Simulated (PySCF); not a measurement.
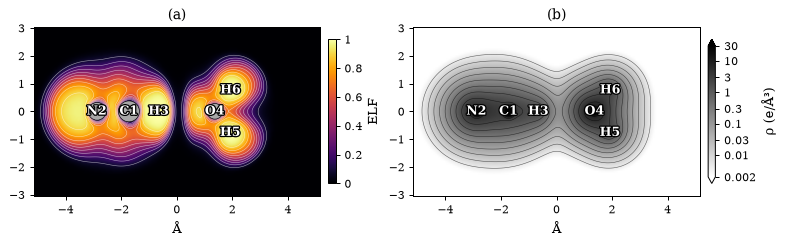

*HCN···H2O (SMILES C#N.O). (a) ELF; (b) total electron density on the molecular plane. Grey discs cover the atomic cores in the ELF map.*

Geometry: PBE0-D3(BJ)/def2-TZVPD.

These are results of wB97M-D3(BJ)/def2-TZVPD, SCF density, gas phase (PySCF 2.14.0), not measurements.

```xyz
6

C     0.1514   -0.0462   -0.0341
N     1.2547    0.1693   -0.2595
H    -0.8868   -0.2440    0.1809
O    -2.8355   -0.5651    0.5928
H    -3.1967   -0.7635    1.4604
H    -3.5833   -0.2844    0.0597
```

**Describe what can be read from this map.**

The section cuts through C, N, H and O sites.
O4···H3 (2.02 Å): the density falls to about 0.13 e/Å³ on the way; the ELF dips to about 0.05 between them.
C–N (1.15 Å): the density is about 3.8 e/Å³ at the midpoint; the ELF peaks at about 0.90 between the atoms: a short, multiple covalent bond.
O–H (0.96 Å): the density is about 3.8 e/Å³ at the midpoint; the ELF climbs to about 1 towards the hydrogen, as it does in any bond to H (an ordinary covalent bond to hydrogen).
C–H (1.08 Å): the density is about 2.1 e/Å³ at the midpoint; the ELF climbs to about 1 towards the hydrogen; a covalent bond by its length.
The ELF also peaks beside N2, away from the bonds: lone-pair regions.

Time and hardware: the PySCF run behind this (6 atoms in its input) took 22 s of wall time on one thread of Arm Neoverse N1, with a peak memory of 0.54 GiB. The host was shared, so the time is rough.
